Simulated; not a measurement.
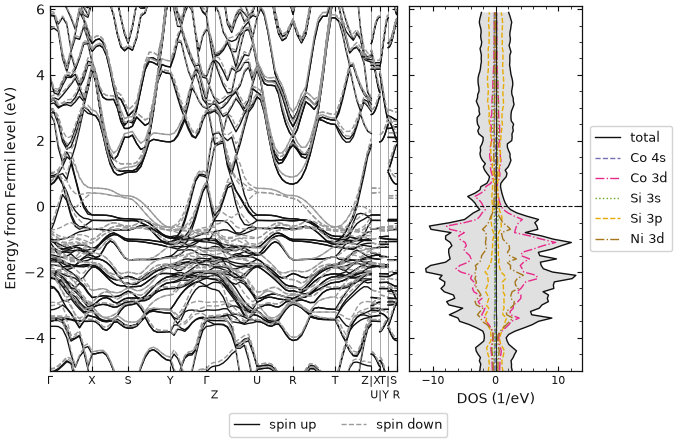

Band structure and density of states. Energies are counted from the Fermi level. The partial curves are projected on Löwdin-orthogonalised atomic shells. Spin-down states are drawn negative.

System: Co₂Si₃Ni, space group Pmmn (No. 59), 12 atoms in the cell.

DFT PBE, scalar-relativistic, plane waves, PAW, spin-polarised, 14×12×4 k mesh, 420 eV cutoff, Gaussian smearing of 0.1 eV.

### Is there a gap at the Fermi level?

A metal: 5 spin-up and 5 spin-down bands cross the Fermi level along this path.

### How spin-polarised are the states at the Fermi level?

At the Fermi level spin up gives about 2.1 and spin down about 3.2 states per eV, a polarisation (up − down)/(up + down) of about −0.2.

The structure is an invented one, so it need not be a known or stable phase.

Cost: the run behind this (12 atoms in its input, 3 SCF iterations) took 3.3 min of wall time on 4 threads of Intel Xeon at 2.7 GHz, with a peak memory of 2.8 GiB. The host was shared, and the program was a development build.
